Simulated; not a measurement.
**Molecular dynamics of SnH4 (part 1 of 2)**

SnH4, computed with RKS BLYP-D4/def2-SVP.

One setting was made poor on purpose. It belongs to a series of runs on one base structure; here: dynamics from the start.

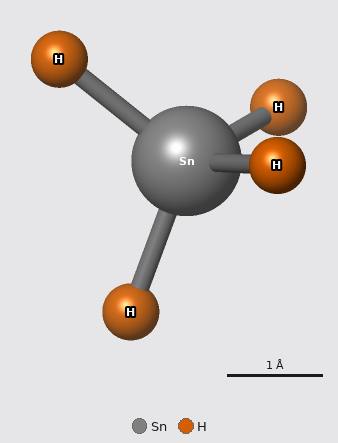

Figure 1. The structure as given in the input (ball-and-stick view, seen at a tilt). Sticks mark near contacts.

The input:
```yaml
crystal:
  periodic: [false, false, false]
  atoms:
    - { symbol: Sn, position_ang: [0.000469, 0.0, 0.000389] }
    - { symbol: H, position_ang: [6.4e-05, 0.0, 1.73078] }
    - { symbol: H, position_ang: [1.631945, 0.0, -0.576287] }
    - { symbol: H, position_ang: [-0.815339, 1.412769, -0.57654] }
    - { symbol: H, position_ang: [-0.815339, -1.412769, -0.57654] }
basis:
  gaussian: { orbitals: def2-SVP }
hamiltonian:
  xc: blyp
  dispersion: d4
md:
  timestep: 2.0
  n_steps: 40
  ensemble: nvt_langevin
  temperature: 2000.0
  initial_velocities: maxwell_boltzmann
  seed: 415508
  friction: 0.01
```

Hardware: 1 thread of Arm Neoverse V2, 24 GiB of memory available, shared host.

Run as:
```bash
dft run input.yaml --threads 1 --pin off --max-ram 2048MiB --backend cpu --events-out ev --progress --plain --runs-dir out
```

The program's output:
```
Engine: dft, aarch64-unknown-linux-gnu
Functional definition: BLYP
  parameter beta = 0.0042
  parameter a = 0.04918
  parameter b = 0.132
  parameter c = 0.2533
  parameter d = 0.349
  exchange = b88_x(beta = beta)
  correlation = lyp_c(a = a, b = b, c = c, d = d)
523 factors; their error is unknown
mean field evaluation 1: about -5892.7677 eV, gradient 1.4e1 eV
mean field evaluation 2: about -5893.2779 eV, gradient 8.9e0 eV
mean field evaluation 4: about -5893.5484 eV, gradient 1.2e-1 eV
mean field evaluation 8: about -5893.5435 eV, gradient 5.3e-2 eV
mean field -5893.54353780 eV, -216.5837302267 hartree, gradient 1.2e-5 eV, S^2 0.000000; 0 other end points of the search recorded, 0 dependent functions left out
the calculation of the forces begins
reference -5893.54384348 eV, -216.5837414606 hartree; 13, 13 occupied and 33, 33 virtual orbitals, 523 factors
md step     0: t =     0.00 fs  T =  1600.0 K  F+E_penalty+E_count = -5893.65829836 eV  E_kin = 1.034080 eV  (21 SCF iters)
these checks for a lower state are left out or cut short: starts, cluster_reference, orbital_swaps, neighbouring_geometries, increment
523 factors; their error is unknown
mean field evaluation 16: about -5893.1378 eV, gradient 1.8e-1 eV
mean field -5893.13154400 eV, -216.5685897340 hartree, gradient 2.1e-5 eV, S^2 0.000000; 0 other end points of the search recorded, 0 dependent functions left out
[... from here on the field's lines of each further geometry are left out, up to the last ...]
md step     1: t =     2.00 fs  T =  1141.5 K  F+E_penalty+E_count = -5893.24755734 eV  E_kin = 0.737784 eV  (23 SCF iters, 7 dispersion substeps)
md step     2: t =     4.00 fs  T =   762.6 K  F+E_penalty+E_count = -5892.84590795 eV  E_kin = 0.492878 eV  (23 SCF iters, 7 dispersion substeps)
md step     3: t =     6.00 fs  T =  1223.0 K  F+E_penalty+E_count = -5893.20588450 eV  E_kin = 0.790451 eV  (25 SCF iters, 7 dispersion substeps)
md step     4: t =     8.00 fs  T =  1430.7 K  F+E_penalty+E_count = -5893.28101233 eV  E_kin = 0.924633 eV  (24 SCF iters, 7 dispersion substeps)
md step     5: t =    10.00 fs  T =  1346.2 K  F+E_penalty+E_count = -5893.02930280 eV  E_kin = 0.870022 eV  (24 SCF iters, 7 dispersion substeps)
md step     6: t =    12.00 fs  T =   825.3 K  F+E_penalty+E_count = -5892.74592774 eV  E_kin = 0.533405 eV  (26 SCF iters, 7 dispersion substeps)
md step     7: t =    14.00 fs  T =   592.5 K  F+E_penalty+E_count = -5892.64698174 eV  E_kin = 0.382919 eV  (23 SCF iters, 7 dispersion substeps)
md step     8: t =    16.00 fs  T =   946.9 K  F+E_penalty+E_count = -5892.89501302 eV  E_kin = 0.611956 eV  (23 SCF iters, 7 dispersion substeps)
md step     9: t =    18.00 fs  T =  1604.2 K  F+E_penalty+E_count = -5893.28440616 eV  E_kin = 1.036784 eV  (24 SCF iters, 7 dispersion substeps)
md step    10: t =    20.00 fs  T =  2191.7 K  F+E_penalty+E_count = -5893.33503571 eV  E_kin = 1.416485 eV  (24 SCF iters, 7 dispersion substeps)
md step    11: t =    22.00 fs  T =  1240.6 K  F+E_penalty+E_count = -5892.71482749 eV  E_kin = 0.801807 eV  (24 SCF iters, 9 dispersion substeps)
md step    12: t =    24.00 fs  T =  1784.5 K  F+E_penalty+E_count = -5892.88495245 eV  E_kin = 1.153330 eV  (23 SCF iters, 9 dispersion substeps)
md step    13: t =    26.00 fs  T =  2591.5 K  F+E_penalty+E_count = -5893.27678842 eV  E_kin = 1.674906 eV  (23 SCF iters, 9 dispersion substeps)
md step    14: t =    28.00 fs  T =  2397.8 K  F+E_penalty+E_count = -5893.02264973 eV  E_kin = 1.549694 eV  (24 SCF iters, 9 dispersion substeps)
md step    15: t =    30.00 fs  T =  1404.2 K  F+E_penalty+E_count = -5892.62815481 eV  E_kin = 0.907534 eV  (26 SCF iters, 9 dispersion substeps)
md step    16: t =    32.00 fs  T =   844.5 K  F+E_penalty+E_count = -5892.32092888 eV  E_kin = 0.545788 eV  (25 SCF iters, 9 dispersion substeps)
md step    17: t =    34.00 fs  T =  1020.8 K  F+E_penalty+E_count = -5892.24854639 eV  E_kin = 0.659760 eV  (23 SCF iters, 9 dispersion substeps)
md step    18: t =    36.00 fs  T =  1512.7 K  F+E_penalty+E_count = -5892.55137283 eV  E_kin = 0.977685 eV  (24 SCF iters, 9 dispersion substeps)
md step    19: t =    38.00 fs  T =  2234.1 K  F+E_penalty+E_count = -5892.98309543 eV  E_kin = 1.443905 eV  (24 SCF iters, 9 dispersion substeps)
md step    20: t =    40.00 fs  T =  2525.8 K  F+E_penalty+E_count = -5893.16440587 eV  E_kin = 1.632426 eV  (24 SCF iters, 9 dispersion substeps)
md step    21: t =    42.00 fs  T =  1990.1 K  F+E_penalty+E_count = -5892.73780398 eV  E_kin = 1.286207 eV  (24 SCF iters, 9 dispersion substeps)
md step    22: t =    44.00 fs  T =  1941.1 K  F+E_penalty+E_count = -5892.66640683 eV  E_kin = 1.254556 eV  (24 SCF iters, 9 dispersion substeps)
md step    23: t =    46.00 fs  T =  2551.6 K  F+E_penalty+E_count = -5893.04648602 eV  E_kin = 1.649116 eV  (29 SCF iters, 9 dispersion substeps)
md step    24: t =    48.00 fs  T =  2341.4 K  F+E_penalty+E_count = -5892.86418968 eV  E_kin = 1.513250 eV  (24 SCF iters, 9 dispersion substeps)
md step    25: t =    50.00 fs  T =  2331.1 K  F+E_penalty+E_count = -5892.63935883 eV  E_kin = 1.506607 eV  (25 SCF iters, 9 dispersion substeps)
md step    26: t =    52.00 fs  T =  1965.4 K  F+E_penalty+E_count = -5892.44925041 eV  E_kin = 1.270248 eV  (25 SCF iters, 9 dispersion substeps)
md step    27: t =    54.00 fs  T =  1649.2 K  F+E_penalty+E_count = -5892.22598360 eV  E_kin = 1.065859 eV  (25 SCF iters, 9 dispersion substeps)
md step    28: t =    56.00 fs  T =  1463.8 K  F+E_penalty+E_count = -5892.09680583 eV  E_kin = 0.946026 eV  (24 SCF iters, 9 dispersion substeps)
md step    29: t =    58.00 fs  T =  1368.5 K  F+E_penalty+E_count = -5892.15708515 eV  E_kin = 0.884429 eV  (25 SCF iters, 9 dispersion substeps)
md step    30: t =    60.00 fs  T =  2004.5 K  F+E_penalty+E_count = -5892.57667471 eV  E_kin = 1.295504 eV  (26 SCF iters, 9 dispersion substeps)
md step    31: t =    62.00 fs  T =  2149.5 K  F+E_penalty+E_count = -5892.79935123 eV  E_kin = 1.389248 eV  (26 SCF iters, 9 dispersion substeps)
md step    32: t =    64.00 fs  T =  1704.9 K  F+E_penalty+E_count = -5892.40993765 eV  E_kin = 1.101900 eV  (29 SCF iters, 9 dispersion substeps)
md step    33: t =    66.00 fs  T =  1066.9 K  F+E_penalty+E_count = -5891.84515124 eV  E_kin = 0.689523 eV  (24 SCF iters, 9 dispersion substeps)
md step    34: t =    68.00 fs  T =  1834.1 K  F+E_penalty+E_count = -5892.55341118 eV  E_kin = 1.185404 eV  (24 SCF iters, 9 dispersion substeps)
md step    35: t =    70.00 fs  T =  2884.0 K  F+E_penalty+E_count = -5893.14247650 eV  E_kin = 1.863906 eV  (28 SCF iters, 9 dispersion substeps)
md step    36: t =    72.00 fs  T =  2537.7 K  F+E_penalty+E_count = -5893.08193877 eV  E_kin = 1.640117 eV  (23 SCF iters, 9 dispersion substeps)
md step    37: t =    74.00 fs  T =  2015.8 K  F+E_penalty+E_count = -5892.74317078 eV  E_kin = 1.302840 eV  (24 SCF iters, 9 dispersion substeps)
md step    38: t =    76.00 fs  T =  1571.0 K  F+E_penalty+E_count = -5892.36588572 eV  E_kin = 1.015353 eV  (24 SCF iters, 9 dispersion substeps)
md step    39: t =    78.00 fs  T =  2173.1 K  F+E_penalty+E_count = -5892.77370024 eV  E_kin = 1.404480 eV  (26 SCF iters, 9 dispersion substeps)
the calculation of the forces begins
reference -5892.87722627 eV, -216.5592437297 hartree; 13, 13 occupied and 33, 33 virtual orbitals, 523 factors
523 factors; their error is unknown
mean field -5892.87691273 eV, -216.5592322074 hartree, gradient 1.9e-5 eV, S^2 0.000000; 1 other end points of the search recorded, 0 dependent functions left out
the calculation of the forces begins
reference -5892.87722627 eV, -216.5592437297 hartree; 13, 13 occupied and 33, 33 virtual orbitals, 523 factors
md step    40: t =    80.00 fs  T =  2706.1 K  F+E_penalty+E_count = -5892.99246701 eV  E_kin = 1.748941 eV  (22 SCF iters, 9 dispersion substeps)
```

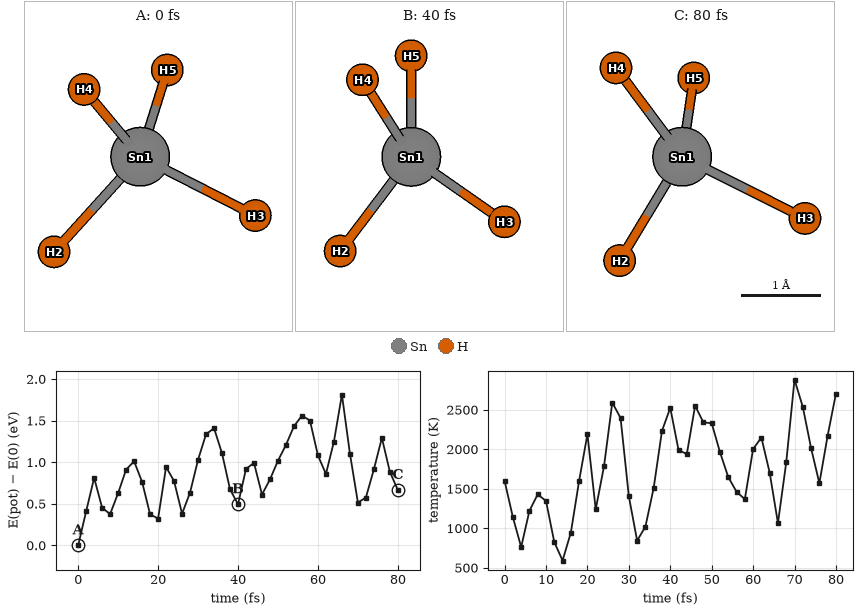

Figure 2. Frames of the molecular dynamics (ball-and-stick, seen at a tilt) above the curves, on which the letters mark them. The trajectory kept here has 41 frames over 80 fs. The temperature starts at 1600 K, ranges from 592 to 2884 K and averages 2037 K over the second half. The potential energy ends 0.666 eV above its first value. After an unweighted best fit of the last frame on the first, the root-mean-square displacement is 0.27 Å.

```
Total energy: -5892.99278055 eV, -216.5634902714 hartree
Atom 0 at     0.097438    -0.339631     0.070500 Å, force    -0.383534     0.292400    -0.399011 eV/Å
Atom 1 at     1.103491     0.572997     1.273947 Å, force    -0.922521    -0.061813    -0.285079 eV/Å
Atom 2 at     0.040958     0.753157    -1.515244 Å, force     0.086063    -1.064644     1.250582 eV/Å
Atom 3 at    -1.667438    -1.061409     0.367002 Å, force     1.457856     0.832677    -0.047263 eV/Å
Atom 4 at     1.176091    -1.726890     0.153200 Å, force    -0.237865     0.001380    -0.519229 eV/Å
Dipole moment:    -0.035285     0.006437     0.005910 e Å
```

Trajectory as extended XYZ (Å, eV, eV/Å), 36 of the 41 frames kept, from step=0 to step=40:
```
5
Properties=species:S:1:pos:R:3:forces:R:3 step=0 time_fs=0.0 energy=-5893.65830 temperature=1600.0
Sn    0.0005    0.0000    0.0004   -0.0008   0.0000  -0.0003
H     0.0001    0.0000    1.7308    0.0003   0.0000   0.0010
H     1.6319    0.0000   -0.5763    0.0008   0.0000  -0.0001
H    -0.8153    1.4128   -0.5765   -0.0002   0.0009  -0.0003
H    -0.8153   -1.4128   -0.5765   -0.0002  -0.0009  -0.0003
5
Properties=species:S:1:pos:R:3:forces:R:3 step=1 time_fs=2.0 energy=-5893.24756 temperature=1141.5
Sn    0.0029   -0.0008    0.0003   -3.6175   0.3845  -0.5395
H    -0.0245    0.0683    1.6318    0.0072  -0.0036   1.5002
H     1.4450   -0.0138   -0.5605    3.1206   0.0987  -1.2120
H    -0.9208    1.4770   -0.5437    0.4790  -0.8657   0.1547
H    -0.7494   -1.5023   -0.5349    0.0107   0.3861   0.0966
5
Properties=species:S:1:pos:R:3:forces:R:3 step=2 time_fs=4.0 energy=-5892.84591 temperature=762.6
Sn    0.0054   -0.0017    0.0008   -4.9661   0.3939  -0.8471
H    -0.0500    0.1393    1.5885    0.0239   0.0607   2.2562
H     1.3915   -0.0331   -0.5845    4.1782   0.1713  -1.7359
H    -1.0131    1.5206   -0.5171    0.7907  -1.3270   0.1555
H    -0.6612   -1.5932   -0.4931   -0.0266   0.7012   0.1712
5
Properties=species:S:1:pos:R:3:forces:R:3 step=3 time_fs=6.0 energy=-5893.20588 temperature=1223.0
Sn    0.0065   -0.0030    0.0016   -2.2331   0.4062  -0.9423
H    -0.0559    0.2199    1.6402    0.1645  -0.0477   1.1424
H     1.5013   -0.0463   -0.6719    1.2916   0.3105  -0.4812
H    -1.0759    1.5208   -0.4948    0.9128  -1.4428   0.0833
H    -0.5525   -1.6542   -0.4547   -0.1359   0.7739   0.1978
5
Properties=species:S:1:pos:R:3:forces:R:3 step=5 time_fs=10.0 energy=-5893.02930 temperature=1346.2
Sn    0.0046   -0.0041    0.0031    1.3523   0.5799   0.5930
H    -0.0189    0.3566    1.8503    0.2792  -0.4962  -1.2220
H     1.7979   -0.0246   -0.8349   -1.5721   0.4256   0.8363
H    -1.1188    1.3233   -0.4179    0.4012  -0.6119  -0.3156
H    -0.3106   -1.6632   -0.3979   -0.4607   0.1026   0.1084
5
Properties=species:S:1:pos:R:3:forces:R:3 step=6 time_fs=12.0 energy=-5892.74593 temperature=825.3
Sn    0.0052   -0.0053    0.0054    2.4820   0.0515   1.2394
H     0.0235    0.4156    1.9094    0.2389  -0.5963  -1.5567
H     1.8660   -0.0005   -0.8791   -1.7525   0.4300   0.8959
H    -1.1277    1.1679   -0.3862   -0.4503   0.3741  -0.6626
H    -0.2084   -1.6591   -0.3608   -0.5181  -0.2592   0.0841
5
Properties=species:S:1:pos:R:3:forces:R:3 step=7 time_fs=14.0 energy=-5892.64698 temperature=592.5
Sn    0.0055   -0.0072    0.0064    3.3732  -0.6742   1.4817
H     0.0684    0.4427    1.8891    0.1977  -0.5821  -1.4925
H     1.8785    0.0210   -0.8852   -1.8044   0.4390   0.8596
H    -1.1622    1.0382   -0.3688   -1.2687   1.0958  -0.9507
H    -0.1328   -1.6797   -0.3055   -0.4978  -0.2786   0.1019
5
Properties=species:S:1:pos:R:3:forces:R:3 step=8 time_fs=16.0 energy=-5892.89501 temperature=946.9
Sn    0.0064   -0.0087    0.0062    3.0780  -0.6439   1.1031
H     0.1065    0.4386    1.8132    0.1720  -0.4341  -1.0973
H     1.8381    0.0467   -0.8573   -1.7895   0.4418   0.7568
H    -1.2550    0.9567   -0.3766   -0.9946   0.7671  -0.8541
H    -0.0881   -1.7108   -0.2264   -0.4659  -0.1309   0.0915
5
Properties=species:S:1:pos:R:3:forces:R:3 step=9 time_fs=18.0 energy=-5893.28441 temperature=1604.2
Sn    0.0089   -0.0103    0.0064    1.5997  -0.3518   0.2082
H     0.1494    0.4143    1.7090    0.1455  -0.1131  -0.2420
H     1.7328    0.0918   -0.8003   -1.4597   0.4134   0.4713
H    -1.3935    0.9082   -0.4127    0.1336  -0.0534  -0.4604
H    -0.0723   -1.7462   -0.1201   -0.4191   0.1049   0.0228
5
Properties=species:S:1:pos:R:3:forces:R:3 step=10 time_fs=20.0 energy=-5893.33504 temperature=2191.7
Sn    0.0119   -0.0135    0.0064   -1.1162  -0.5922  -0.6297
H     0.1985    0.3814    1.5971    0.1580   0.3792   1.2438
H     1.5405    0.1547   -0.7220    0.1712   0.4800  -0.4711
H    -1.5374    0.8779   -0.4655    1.1475  -0.6309  -0.0439
H    -0.0727   -1.7808   -0.0025   -0.3604   0.3638  -0.0991
```

The BLYP-D4/def2-SVP dynamics run behind this (5 atoms in its input) took 28 s (wall time) on one thread of Arm Neoverse V2. The machine was shared, so the time is rough. The program was a development build.
